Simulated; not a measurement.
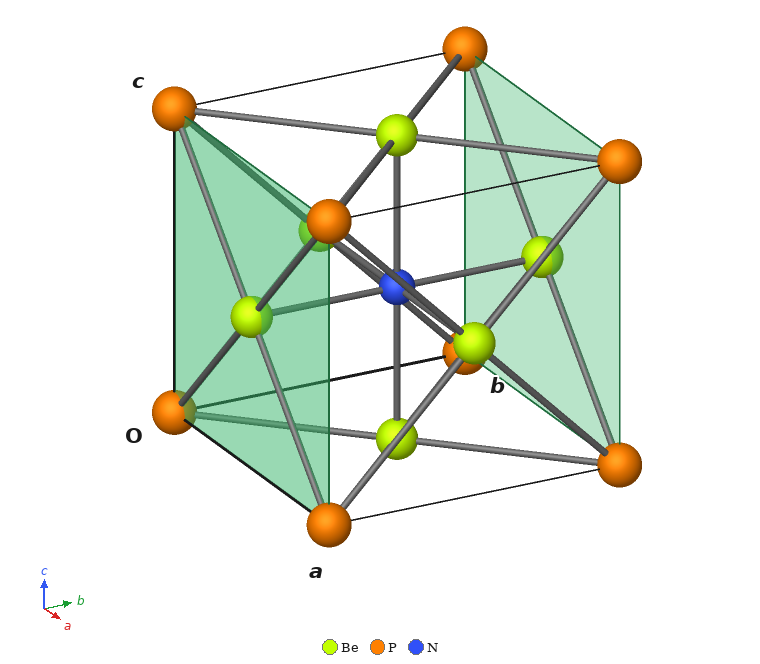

For Be₃PN, coordinates from a relaxation with the program, DFT PBE, scalar-relativistic, plane waves, PAW; the starting structure was generated, so it need not be a known form of this composition: every member of one family of equally spaced planes, hx + ky + lz = a whole number, that cuts the unit cell is shaded (one member passes through the origin O). The drawing is computed from the coordinates (standard cell, symmetry found to 0.002 Å).

a = 3.538 Å, b = 3.538 Å, c = 3.538 Å, α = 90.00°, β = 90.00°, γ = 90.00°.

**What are the Miller indices?**

(0 1 0); the opposite sign names the same planes. The member next to the origin meets the axes a never, b at 1, c never.

**What is the spacing?**

d = 3.538 Å.

**Which atoms of the cell lie in these planes (within 0.03 Å)?**

1 of the 3 Be, the P atom.

**The space group is No. 221, Pm-3m. How many reflections hkl are equivalent to this one (itself included), and does it occur?**

6 reflections are equivalent in the Laue class m-3m. The space group allows the reflection.

Run time: the PBE cell relaxation behind this (5 atoms in its input) needed 5.5 s (wall time) on one thread (processor not recorded). The program was a development build.
